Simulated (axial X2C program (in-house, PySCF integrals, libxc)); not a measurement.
**OsC⁻: relativistic diatomic calculation**

- system: OsC⁻, single determinant with Ω = 5/2.
- method: PBE0, two-component X2C with atomic mean-field Coulomb and Gaunt terms, Os dyall-acv3z, C dyall-av3z (cores contracted) (axial X2C program (in-house, PySCF integrals, libxc))

Input:
```
{"zs": [76, 6], "q": -1, "bas": ["dyall-acv3z", "dyall-av3z"], "levels": ["PBE0", "HF", "PBE"], "cc": true, "r0": 1.83, "thr": -2.0, "nmax": 90, "npts": 10, "nst": 2, "ntry": 6}
```

The line is the task of a batch: nuclear charges, charge, bases, the levels to run, a first guess of the distance and further settings. This report covers PBE0 with spin-orbit coupling. The log is that of the reference distance 1.663 Å, started from orbitals converged before.

The run was one of a batch that the task file lists, launched with:
```bash
python <driver script> task.json out
```

The program's output:
```
two-component X2C + atomic mean field  PBE0
basis functions 245  fitting functions 1225  grid points 5078
iter        total energy     max residual
   1     -17293.526262167     1.29e-05
   2     -17293.526262176     1.45e-05
   3     -17293.526262178     1.33e-05
   4     -17293.526262182     5.01e-06
   5     -17293.526262186     3.97e-06
   6     -17293.526262187     9.08e-07
converged
one-electron -24008.13490356  Coulomb 6934.93316637  exact exchange -86.09521763  xc functional -263.93103714  nuclear repulsion 145.10210955  atomic mean-field constant -15.40037977
```

The points of the curve:

| R (Å) | E (hartree) | dipole (D; origin at the first atom, positive when the second is positive) | highest filled (eV) | lowest empty (eV) |
| --- | --- | --- | --- | --- |
| 1.563 | −17293.515124 | −1.95 | −0.04 | 1.96 |
| 1.613 | −17293.523903 | −2.29 | −0.10 | 1.96 |
| 1.663 | −17293.526262 | −2.60 | −0.14 | 1.96 |
| 1.721 | −17293.522788 | −2.92 | −0.18 | 1.96 |
| 1.779 | −17293.514363 | −3.21 | −0.20 | 1.96 |

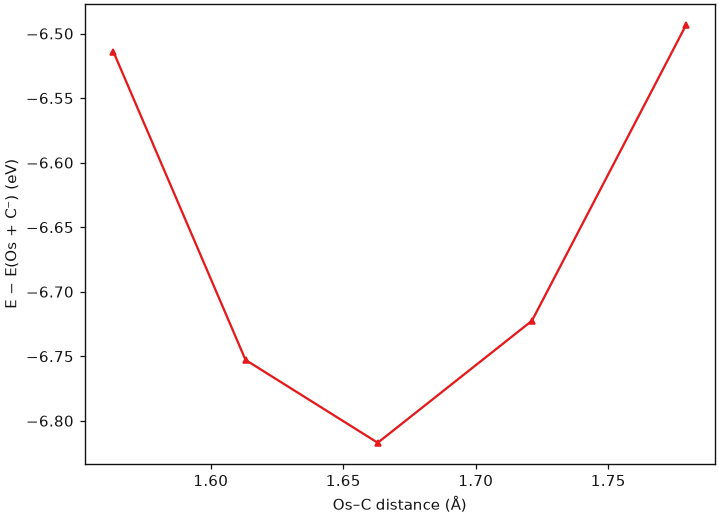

Energy at 5 bond lengths, for one set of occupations held fixed; the line joins the points. A polynomial of degree 3 through 5 points gives rₑ = 1.659 Å, ωₑ = 1152 cm⁻¹ and Bₑ = 0.5420 cm⁻¹. The minimum lies 6.82 eV below Os + C⁻, each computed as one determinant at the same level.

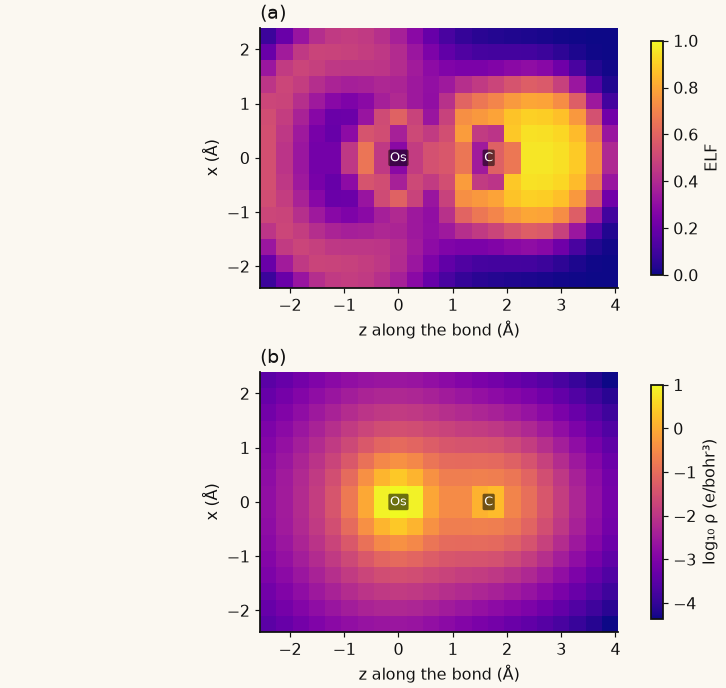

(a) electron localisation function; (b) electron density on a logarithmic scale, in a plane that holds the axis, at 1.66 Å, on points 0.3 Å apart (one half computed, the other mirrored); the structure near the nuclei is finer than these points.

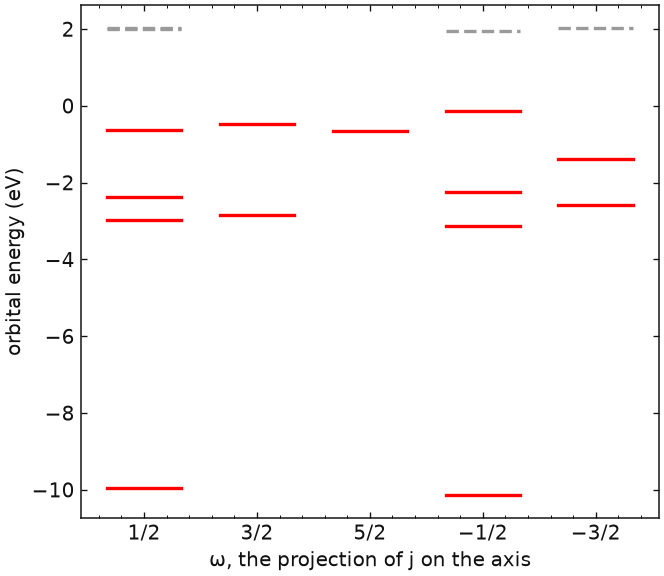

Orbital energies near the frontier at 1.66 Å, filled (solid) and empty (dashed). The highest filled spinor (−1/2; 50 % Os s, 20 % C p) lies at −0.14 eV, the lowest empty one (−1/2; 96 % Os p, 2 % Os s) at 1.96 eV.

Summary:

- outcome: converged
- bond length rₑ: 1.659 Å
- ωₑ: 1152 cm⁻¹
- energy at the minimum: −17293.52627 hartree
- depth below the fragments: 6.82 eV
- hardware: 1 thread of Arm Neoverse V1, 24 GiB of memory available, shared host
- wall time: 8 s

Notes:

Caveats: 5 of the 10 points asked for were kept.
